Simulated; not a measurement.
# BClH3N: molecular dynamics

Aim: follow the molecule's vibrations and see whether its bonds hold. The start is relaxed first. Runs: 100 steps of 0.5 fs at constant energy, with velocities drawn for 300 K; 100 steps of 1 fs under a Nosé-Hoover thermostat at 1000 K; 100 steps of 0.5 fs at constant energy, with velocities drawn for 200 K. SMILES of the start: NBCl.

All numbers below are computed with an electronic-structure code (RKS PBE0/def2-SVP).

## Step 1: The structure to begin with

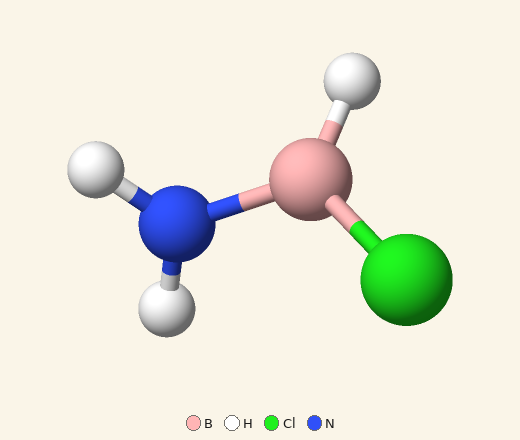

The starting structure, seen from a chosen angle (boron pink, hydrogen white, chlorine green, nitrogen blue).

Coordinates:

```xyz
6

B     0.0000    0.0000    0.0000
H     0.0000    0.0000    1.1900
Cl    1.6108    0.0000   -0.9300
N    -1.3423    0.0000   -0.7750
H    -2.0112   -0.8164   -0.6764
H    -1.5914    0.8164   -1.4036
```

## Step 2: Preparing the start

Contents of input.yaml:

```yaml
crystal:
  periodic: [false, false, false]
  atoms:
    - { symbol: B, position_ang: [0.0, 0.0, 0.0] }
    - { symbol: H, position_ang: [0.0, 0.0, 1.19] }
    - { symbol: Cl, position_ang: [1.6108, 0.0, -0.93] }
    - { symbol: "N", position_ang: [-1.3423, 0.0, -0.775] }
    - { symbol: H, position_ang: [-2.0112, -0.8164, -0.6764] }
    - { symbol: H, position_ang: [-1.5914, 0.8164, -1.4036] }
basis:
  gaussian: { orbitals: def2-SVP }
hamiltonian:
  xc: pbe0
relax:
  f_tol: 0.02
  max_steps: 40
```

Started as:

```sh
> dft run input.yaml --threads 1 --pin off --max-ram 2048MiB --backend cpu --events-out ev --progress --plain --runs-dir out
```

Log (excerpt; [...] marks lines left out):

```text
Warning: RAYON_NUM_THREADS=1 ignored (pool sized by the plan → 1); use --threads N
[...]
Functional definition: PBE0
[...]
662 factors; integrals over basis functions are off by at most 4.8e-4 eV
[...]
mean field -14726.38938067 eV, -541.1848278344 hartree, gradient 5.9e-5 eV, S^2 0.000000; 0 other end points of the search recorded, 0 dependent functions left out
[...]
reference -14726.38940112 eV, -541.1848285860 hartree; 16, 16 occupied and 45, 45 virtual orbitals, 662 factors
relax step   1: F+E_penalty+E_count = -14726.38938067 eV  Δ(F+E_penalty+E_count) = +0.000e0 eV  max|allowed force component| = 3.052e0 eV/Å  Δτ_max = 0.0000 Å  (23 SCF iters, accepted)
[...]
relax step   6: F+E_penalty+E_count = -14727.81939410 eV  Δ(F+E_penalty+E_count) = -1.308e-3 eV  max|allowed force component| = 2.944e-2 eV/Å  Δτ_max = 0.0169 Å  (23 SCF iters, accepted)
[...]
relax step   7: F+E_penalty+E_count = -14727.81950321 eV  Δ(F+E_penalty+E_count) = -1.091e-4 eV  max|allowed force component| = 1.005e-2 eV/Å  Δτ_max = 0.0035 Å  (17 SCF iters, accepted)
662 factors; integrals over basis functions are off by at most 3.8e-4 eV
[...]
mean field -14727.81950321 eV, -541.2373838685 hartree, gradient 7.7e-5 eV, S^2 0.000000; 1 other end points of the search recorded, 0 dependent functions left out
[...]
reference -14727.81952321 eV, -541.2373846032 hartree; 16, 16 occupied and 45, 45 virtual orbitals, 662 factors
Total energy: -14727.81952321 eV, -541.2373846032 hartree
Atom 0 at    -0.054043    -0.052888    -0.055965 Å, force    -0.002636    -0.000414    -0.000177 eV/Å
Atom 1 at    -0.003271    -0.428559     1.086691 Å, force    -0.006599    -0.003943     0.009167 eV/Å
Atom 2 at     1.445622     0.436599    -0.862597 Å, force     0.007163     0.004451    -0.010051 eV/Å
Atom 3 at    -1.256911     0.001654    -0.742874 Å, force     0.002247    -0.000646     0.001981 eV/Å
Atom 4 at    -2.133038    -0.269287    -0.316854 Å, force    -0.000545     0.000228    -0.000598 eV/Å
Atom 5 at    -1.332460     0.312482    -1.703401 Å, force     0.000370     0.000323    -0.000322 eV/Å
Dipole moment:    -0.573492    -0.043621    -0.120028 e Å
```

It took 4.6 s on 1 thread of AMD EPYC 9R45 (Zen 5), shared host; peak memory 0.14 GiB.

Relaxation path:

```
step  energy from step 1 (eV)  largest force component (eV/Å)
   1                   0.0000                          3.0520
   2                  -0.7386                          1.4020
   3                  -1.1887                          1.0492
   4                  -1.3701                          0.6267
   5                  -1.4287                          0.0967
   6                  -1.4300                          0.0294
   7                  -1.4301                          0.0101
```

Step 1 is the start.

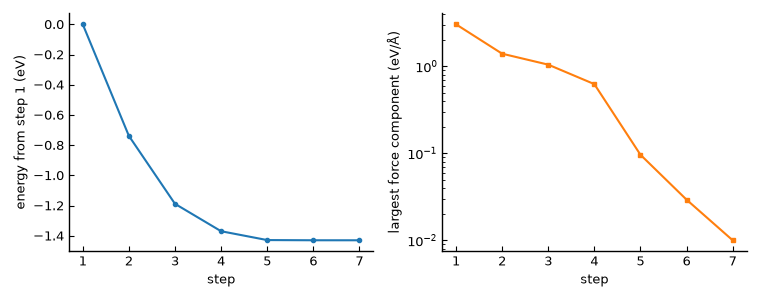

Energy and largest force along the relaxation.

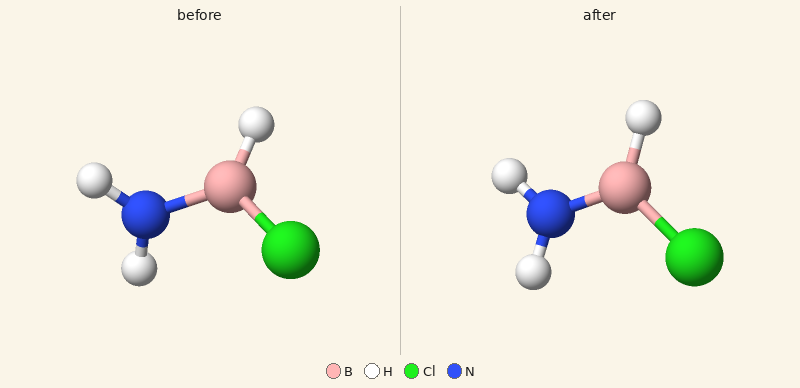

Before and after, at one scale.

After: Bond lengths: B1–H2 1.204 Å, B1–Cl3 1.772 Å, B1–N4 1.386 Å, N4–H5 1.011 Å, N4–H6 1.012 Å. Angles: H2–B1–Cl3 118.9°, H2–B1–N4 121.3°, Cl3–B1–N4 119.9°, B1–N4–H5 122.2°, B1–N4–H6 123.2°, H5–N4–H6 114.7°.

## Step 3: Run 1

100 steps of 0.5 fs at constant energy, with velocities drawn for 300 K, from the relaxed start.

Contents of input.yaml:

```yaml
crystal:
  periodic: [false, false, false]
  atoms:
    - { symbol: B, position_ang: [-0.054043, -0.052888, -0.055965] }
    - { symbol: H, position_ang: [-0.003271, -0.428559, 1.086691] }
    - { symbol: Cl, position_ang: [1.445622, 0.436599, -0.862597] }
    - { symbol: "N", position_ang: [-1.256911, 0.001654, -0.742874] }
    - { symbol: H, position_ang: [-2.133038, -0.269287, -0.316854] }
    - { symbol: H, position_ang: [-1.33246, 0.312482, -1.703401] }
basis:
  gaussian: { orbitals: def2-SVP }
hamiltonian:
  xc: pbe0
md:
  timestep: 0.5
  n_steps: 100
  ensemble: nve
  temperature: 300.0
  initial_velocities: maxwell_boltzmann
  seed: 730170
```

Started as:

```sh
> dft run input.yaml --threads 1 --pin off --max-ram 2048MiB --backend cpu --events-out ev --progress --plain --runs-dir out
```

Log (excerpt; [...] marks lines left out):

```text
Warning: RAYON_NUM_THREADS=1 ignored (pool sized by the plan → 1); use --threads N
[...]
[... 1 set-up line as earlier in the session ...]
[...]
658 factors; integrals over basis functions are off by at most 3.9e-4 eV
[...]
mean field -14727.81950619 eV, -541.2373839779 hartree, gradient 1.4e-5 eV, S^2 0.000000; 0 other end points of the search recorded, 0 dependent functions left out
[...]
reference -14727.81952612 eV, -541.2373847104 hartree; 16, 16 occupied and 45, 45 virtual orbitals, 658 factors
md step     0: t =     0.00 fs  T =   300.0 K  F+E_penalty+E_count = -14727.81950619 eV  E_kin = 0.155112 eV  conserved = -14727.66439419 eV  (22 SCF iters)
[...]
md step    12: t =     6.00 fs  T =   167.6 K  F+E_penalty+E_count = -14727.75041160 eV  E_kin = 0.086644 eV  conserved = -14727.66376743 eV  (23 SCF iters)
[...]
md step    24: t =    12.00 fs  T =   109.2 K  F+E_penalty+E_count = -14727.71988271 eV  E_kin = 0.056468 eV  conserved = -14727.66341493 eV  (21 SCF iters)
[...]
md step    36: t =    18.00 fs  T =   165.2 K  F+E_penalty+E_count = -14727.74967335 eV  E_kin = 0.085429 eV  conserved = -14727.66424475 eV  (23 SCF iters)
[...]
md step    48: t =    24.00 fs  T =   198.8 K  F+E_penalty+E_count = -14727.76657890 eV  E_kin = 0.102812 eV  conserved = -14727.66376703 eV  (24 SCF iters)
md step    49: t =    24.50 fs  T =   192.8 K  F+E_penalty+E_count = -14727.76318073 eV  E_kin = 0.099676 eV  conserved = -14727.66350497 eV  (24 SCF iters)
```

## Step 4: The output, continued: dynamics from the start

The log, continued (excerpt; [...] marks lines left out):

```text
md step    50: t =    25.00 fs  T =   189.1 K  F+E_penalty+E_count = -14727.76113734 eV  E_kin = 0.097757 eV  conserved = -14727.66338061 eV  (23 SCF iters)
[...]
md step    62: t =    31.00 fs  T =   183.8 K  F+E_penalty+E_count = -14727.75885698 eV  E_kin = 0.095035 eV  conserved = -14727.66382241 eV  (24 SCF iters)
[...]
md step    74: t =    37.00 fs  T =   220.3 K  F+E_penalty+E_count = -14727.77783566 eV  E_kin = 0.113895 eV  conserved = -14727.66394042 eV  (23 SCF iters)
[...]
md step    86: t =    43.00 fs  T =   101.1 K  F+E_penalty+E_count = -14727.71563003 eV  E_kin = 0.052259 eV  conserved = -14727.66337123 eV  (24 SCF iters)
[...]
md step    98: t =    49.00 fs  T =   161.3 K  F+E_penalty+E_count = -14727.74710968 eV  E_kin = 0.083397 eV  conserved = -14727.66371232 eV  (22 SCF iters)
[...]
md step    99: t =    49.50 fs  T =   183.2 K  F+E_penalty+E_count = -14727.75867219 eV  E_kin = 0.094735 eV  conserved = -14727.66393761 eV  (23 SCF iters)
[...]
md step   100: t =    50.00 fs  T =   194.3 K  F+E_penalty+E_count = -14727.76452247 eV  E_kin = 0.100452 eV  conserved = -14727.66407000 eV  (23 SCF iters)
Total energy: -14727.76454248 eV, -541.2353640987 hartree
Atom 0 at    -0.059591    -0.038234    -0.036448 Å, force    -0.086123    -0.278798    -0.513024 eV/Å
Atom 1 at    -0.030278    -0.511876     1.072021 Å, force     0.102820     0.208605     0.042038 eV/Å
Atom 2 at     1.448987     0.434491    -0.866984 Å, force    -0.246755     0.038241     0.273733 eV/Å
Atom 3 at    -1.264519     0.020650    -0.738015 Å, force     0.237188    -0.123440    -0.661880 eV/Å
Atom 4 at    -2.087387    -0.451416    -0.380290 Å, force    -0.014810     0.207275    -0.002654 eV/Å
Atom 5 at    -1.304240     0.230956    -1.747829 Å, force     0.007680    -0.051883     0.861787 eV/Å
Dipole moment:    -0.542432    -0.123078    -0.138352 e Å
```

Wall time 49 s (1 thread of AMD EPYC 9R45 (Zen 5), shared host); peak memory 0.13 GiB.

## Step 5: The trajectory

One step in 6; energies are changes from step 0:

```csv
time (fs),T (K),potential energy change (meV/atom),total energy change (meV/atom)
0.0,300,0.0,0.00
3.0,151,13.0,0.23
6.0,168,11.5,0.10
9.0,109,16.5,0.09
12.0,109,16.6,0.16
15.0,91,18.2,0.16
18.0,165,11.6,0.02
21.0,97,17.7,0.22
24.0,199,8.8,0.10
27.0,191,9.4,0.08
30.0,147,13.4,0.17
33.0,158,12.4,0.14
36.0,215,7.4,0.06
39.0,145,13.6,0.17
42.0,113,16.2,0.13
45.0,119,15.7,0.09
48.0,111,16.5,0.18
50.0,194,9.2,0.05
```

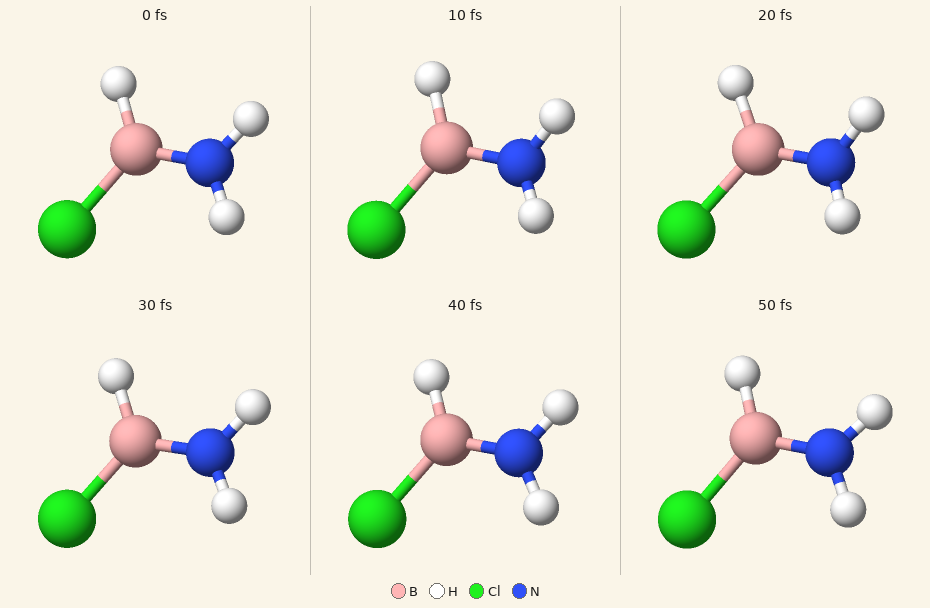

The system at six times, viewed from a chosen angle. Sticks join atoms within a bonding distance in each frame.

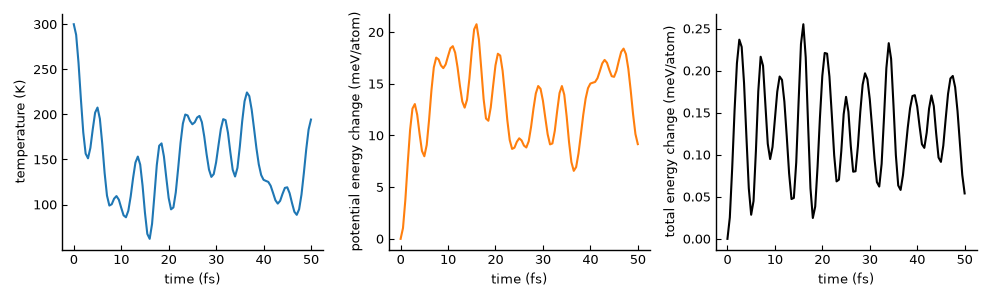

Traces against time; each panel has its own scale.

## Step 6: Frames from the trajectory

Extended XYZ, with forces in eV/Å:

```xyz
6
time_fs=6.0 T=168 dE=0.0691
B    -0.054   -0.056   -0.033   -0.773   -0.058   -0.885
H    -0.069   -0.474    1.102    0.238    0.185   -0.086
Cl    1.455    0.441   -0.867   -0.447   -0.205    0.383
N    -1.273   -0.016   -0.751    1.822    0.474   -0.144
H    -2.147   -0.129   -0.306   -1.045   -0.359    0.660
H    -1.365    0.348   -1.694    0.205   -0.037    0.071
6
time_fs=12.5 T=129 dE=0.0889
B    -0.076   -0.060   -0.037    0.439    0.021   -0.538
H    -0.057   -0.462    1.100    0.146    0.148   -0.032
Cl    1.461    0.443   -0.868   -0.757   -0.316    0.467
N    -1.271   -0.027   -0.751   -1.009    0.492    0.662
H    -2.183   -0.048   -0.245    1.137   -0.232   -0.677
H    -1.339    0.379   -1.681    0.044   -0.113    0.118
6
time_fs=19.0 T=153 dE=0.0763
B    -0.082   -0.064   -0.063    1.454    0.090    0.655
H     0.012   -0.398    1.103   -0.147    0.028   -0.289
Cl    1.458    0.442   -0.864   -0.604   -0.248    0.153
N    -1.268   -0.025   -0.744   -1.110    0.223    0.415
H    -2.163   -0.072   -0.234    0.665   -0.129   -0.596
H    -1.299    0.382   -1.664   -0.259    0.035   -0.339
6
time_fs=25.0 T=189 dE=0.0584
B    -0.049   -0.061   -0.077   -0.341    0.218    0.298
H     0.037   -0.353    1.087   -0.137   -0.191    0.023
Cl    1.450    0.438   -0.859    0.080   -0.022   -0.280
N    -1.274   -0.014   -0.740    1.983    0.464   -0.861
H    -2.134   -0.150   -0.295   -1.498   -0.358    0.815
H    -1.333    0.360   -1.680   -0.088   -0.111    0.004
6
time_fs=31.0 T=184 dE=0.0606
B    -0.024   -0.052   -0.080   -1.585   -0.019    0.370
H     0.018   -0.371    1.084   -0.013   -0.126   -0.088
Cl    1.442    0.435   -0.856    0.744    0.220   -0.536
N    -1.266    0.003   -0.740   -0.444   -0.173    0.003
H    -2.165   -0.277   -0.311    1.018    0.239   -0.194
H    -1.398    0.308   -1.709    0.281   -0.141    0.445
6
time_fs=37.5 T=205 dE=0.0496
B    -0.046   -0.043   -0.073   -0.042   -0.110    0.315
H    -0.009   -0.435    1.066    0.022    0.004    0.012
Cl    1.442    0.433   -0.859    0.458    0.194   -0.238
N    -1.252    0.019   -0.740   -1.320   -0.914    0.892
H    -2.083   -0.412   -0.288    0.824    0.639   -0.556
H    -1.388    0.243   -1.708    0.059    0.186   -0.424
6
time_fs=44.0 T=112 dE=0.0980
B    -0.071   -0.037   -0.056    1.259   -0.285    0.358
H    -0.027   -0.509    1.065    0.020    0.271   -0.189
Cl    1.446    0.433   -0.864   -0.097    0.081    0.162
N    -1.252    0.024   -0.738    0.327    0.160   -0.227
H    -2.001   -0.454   -0.311   -1.386   -0.417    0.304
H    -1.332    0.216   -1.718   -0.122    0.189   -0.408
6
time_fs=50.0 T=194 dE=0.0550
B    -0.060   -0.038   -0.036   -0.086   -0.279   -0.513
H    -0.030   -0.512    1.072    0.103    0.209    0.042
Cl    1.449    0.434   -0.867   -0.247    0.038    0.274
N    -1.264    0.021   -0.738    0.237   -0.123   -0.662
H    -2.087   -0.451   -0.380   -0.015    0.207   -0.003
H    -1.304    0.231   -1.748    0.008   -0.052    0.862
```

Reading of run 1. The temperature starts at 300 K and averages 152 K in the second half, where it ranges from 89 to 224 K. About half is expected from a start at a minimum: kinetic energy passes into potential energy until both shares match. The total energy strays from its start by at most 0.26 meV/atom, 2.0 % of the mean kinetic energy, so a step of 0.5 fs is short enough over this time. The bonding pattern survives the run.

## Step 7: Run 2

100 steps of 1 fs under a Nosé-Hoover thermostat at 1000 K, from the relaxed start.

Edit input.yaml of step 3 so:

```diff
@@ -14,7 +14,8 @@
 md:
-  timestep: 0.5
+  timestep: 1.0
   n_steps: 100
-  ensemble: nve
-  temperature: 300.0
+  ensemble: nvt_nose_hoover
+  temperature: 1000.0
   initial_velocities: maxwell_boltzmann
-  seed: 730170
+  seed: 355836
+  nose_hoover: { tau: 50.0, chain_length: 1 }
```

Started as:

```sh
> dft run input.yaml --threads 1 --pin off --max-ram 2048MiB --backend cpu --events-out ev --progress --plain --runs-dir out
```

Log (excerpt; [...] marks lines left out):

```text
Warning: RAYON_NUM_THREADS=1 ignored (pool sized by the plan → 1); use --threads N
[...]
[... 1 set-up line as earlier in the session ...]
[...]
658 factors; integrals over basis functions are off by at most 3.9e-4 eV
[...]
mean field -14727.81950619 eV, -541.2373839779 hartree, gradient 1.4e-5 eV, S^2 0.000000; 0 other end points of the search recorded, 0 dependent functions left out
[...]
reference -14727.81952612 eV, -541.2373847104 hartree; 16, 16 occupied and 45, 45 virtual orbitals, 658 factors
md step     0: t =     0.00 fs  T =  1000.0 K  F+E_penalty+E_count = -14727.81950619 eV  E_kin = 0.517040 eV  conserved = -14727.30246620 eV  (22 SCF iters)
[...]
md step    12: t =    12.00 fs  T =   449.2 K  F+E_penalty+E_count = -14727.52068673 eV  E_kin = 0.232256 eV  conserved = -14727.29349705 eV  (22 SCF iters)
[...]
md step    24: t =    24.00 fs  T =   473.8 K  F+E_penalty+E_count = -14727.50202765 eV  E_kin = 0.244961 eV  conserved = -14727.28590720 eV  (24 SCF iters)
[...]
md step    36: t =    36.00 fs  T =   537.0 K  F+E_penalty+E_count = -14727.50777053 eV  E_kin = 0.277657 eV  conserved = -14727.29676580 eV  (23 SCF iters)
[...]
md step    48: t =    48.00 fs  T =   584.5 K  F+E_penalty+E_count = -14727.47712123 eV  E_kin = 0.302230 eV  conserved = -14727.29516586 eV  (24 SCF iters)
md step    49: t =    49.00 fs  T =   709.1 K  F+E_penalty+E_count = -14727.53371150 eV  E_kin = 0.366631 eV  conserved = -14727.29347455 eV  (24 SCF iters)
```

## Step 8: The output, continued: dynamics from the start

Output, continued (excerpt; [...] marks lines left out):

```text
md step    50: t =    50.00 fs  T =   696.7 K  F+E_penalty+E_count = -14727.51281807 eV  E_kin = 0.360225 eV  conserved = -14727.28572687 eV  (24 SCF iters)
[...]
md step    62: t =    62.00 fs  T =  1017.3 K  F+E_penalty+E_count = -14727.60546900 eV  E_kin = 0.525992 eV  conserved = -14727.29955324 eV  (23 SCF iters)
[...]
md step    74: t =    74.00 fs  T =  1037.2 K  F+E_penalty+E_count = -14727.48731393 eV  E_kin = 0.536268 eV  conserved = -14727.28258132 eV  (23 SCF iters)
[...]
md step    86: t =    86.00 fs  T =   759.1 K  F+E_penalty+E_count = -14727.22300185 eV  E_kin = 0.392490 eV  conserved = -14727.27388421 eV  (25 SCF iters)
[...]
md step    98: t =    98.00 fs  T =  1231.9 K  F+E_penalty+E_count = -14727.29061403 eV  E_kin = 0.636920 eV  conserved = -14727.28735106 eV  (24 SCF iters)
[...]
md step    99: t =    99.00 fs  T =  1111.2 K  F+E_penalty+E_count = -14727.21451938 eV  E_kin = 0.574510 eV  conserved = -14727.28816832 eV  (23 SCF iters)
[...]
md step   100: t =   100.00 fs  T =   802.0 K  F+E_penalty+E_count = -14727.01750295 eV  E_kin = 0.414664 eV  conserved = -14727.26281048 eV  (23 SCF iters)
Total energy: -14727.01752308 eV, -541.2079116421 hartree
Atom 0 at    -0.038582    -0.075033    -0.026266 Å, force     0.619583    -0.204921    -0.984999 eV/Å
Atom 1 at    -0.103192    -0.705374     1.014610 Å, force     0.315321     0.500305    -0.089980 eV/Å
Atom 2 at     1.419632     0.433552    -0.863153 Å, force     0.798550     0.179586     0.380365 eV/Å
Atom 3 at    -1.199025     0.075759    -0.750770 Å, force    -0.088599     1.300254    -3.427626 eV/Å
Atom 4 at    -1.847250    -0.491733    -0.384682 Å, force    -3.674883    -2.520368     2.456983 eV/Å
Atom 5 at    -1.574468     0.126639    -1.752705 Å, force     2.030028     0.745144     1.665256 eV/Å
Dipole moment:    -0.543853    -0.174442    -0.141756 e Å
```

Wall time 50 s (1 thread of AMD EPYC 9R45 (Zen 5), shared host); peak memory 0.13 GiB.

## Step 9: Frames and traces

One step in 6; energies are changes from step 0:

```
time (fs)  T (K)  potential energy change (meV/atom)  conserved energy change (meV/atom)
      0.0   1000                                 0.0                                0.00
      6.0    315                                61.8                                2.63
     12.0    449                                49.8                                1.49
     18.0    618                                35.7                                0.57
     24.0    474                                52.9                                2.76
     30.0    663                                37.7                                0.96
     36.0    537                                52.0                                0.95
     42.0    519                                60.3                                3.23
     48.0    585                                57.1                                1.22
     54.0    867                                40.5                                1.16
     60.0    470                                83.9                                4.26
     66.0    734                                66.6                                1.24
     72.0   1074                                46.7                                1.93
     78.0    370                               121.4                                5.26
     84.0    950                                75.1                                0.94
     90.0   1261                                63.3                                2.42
     96.0   1029                               104.7                                6.19
    100.0    802                               133.7                                6.61
```

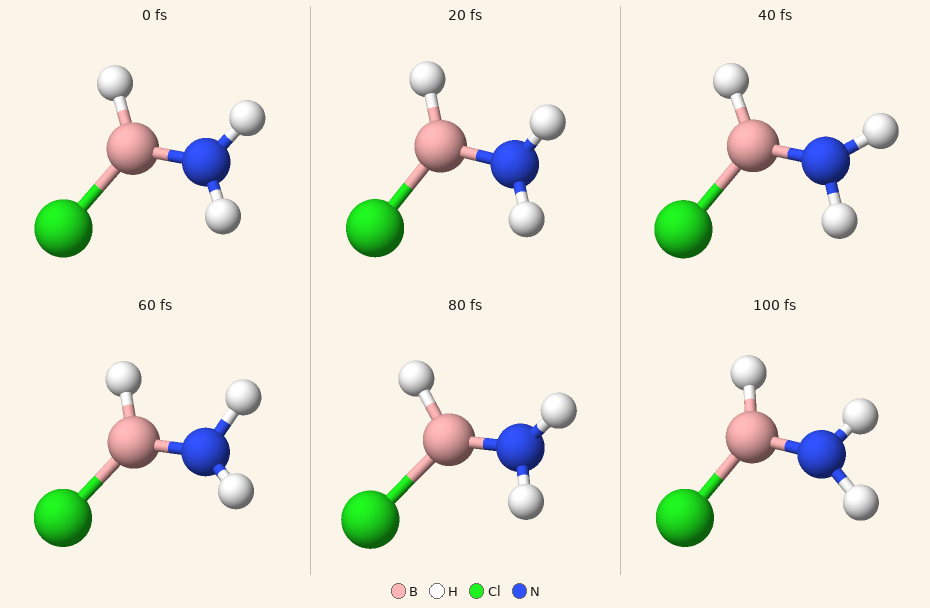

Six frames of the run, seen from a chosen angle. Sticks join atoms within a bonding distance in each frame.

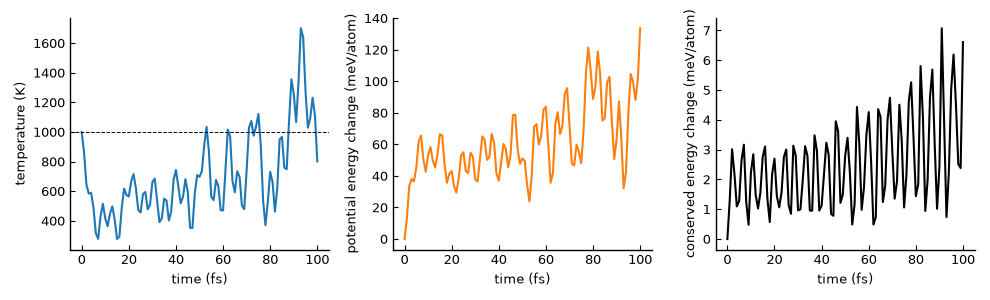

Time series of the run, each on its own scale. The dashed line is the set temperature.

(Continued in part 2 of 2.)
